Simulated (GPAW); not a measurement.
# Bi chain with an O atom on top of one atom: one junction, four ways to compute it

The conductance of a Bi chain with an O atom on top of one atom at zero bias, for electrons of each energy, on one geometry (GPAW), by PBE and DZP basis; PBE and SZP basis; PBE and SZ basis; LDA and DZP basis. SZ, SZP and DZP are atomic-orbital bases of growing size. The atoms stand where they were built, without relaxation. Spin–orbit coupling is left out, which changes the bands of Bi strongly. Both spins are treated alike.

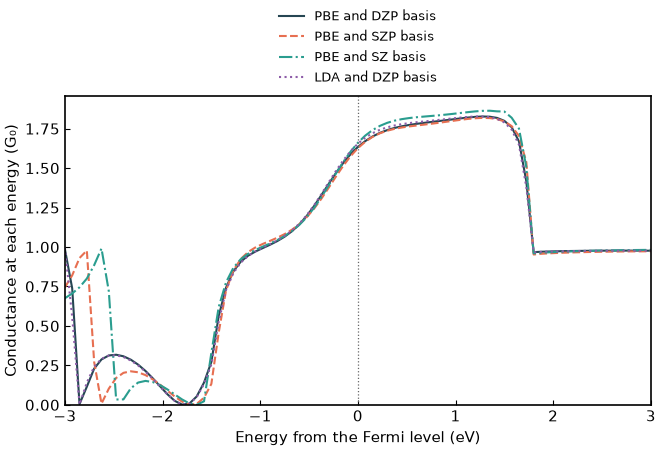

```
              run  conductance at the Fermi level (G₀ = 2e²/h)
PBE and DZP basis                                         1.63
PBE and SZP basis                                         1.63
 PBE and SZ basis                                         1.66
LDA and DZP basis                                         1.65
```

At the Fermi level the conductances lie within 3 % of each other. The largest difference from the first one anywhere in the window is 0.93 G₀. Peaks and dips narrower than the step between energies can be missed or misdrawn.

Measured cost of this study's runs, whether or not they are used above (GPAW, transmission, Bi9O, 10 atoms, k-mesh 1×1×3, transverse mesh 1×1), all on 1 thread of AMD EPYC 9R45 (Zen 5), shared host:

| level | basis | wall time |
| --- | --- | --- |
| PBE, LCAO | dzp | 26 s |
| PBE, LCAO | szp(dzp) | 22 s |
| PBE, LCAO | sz(dzp) | 17 s |
| LDA, LCAO | dzp | 23 s |
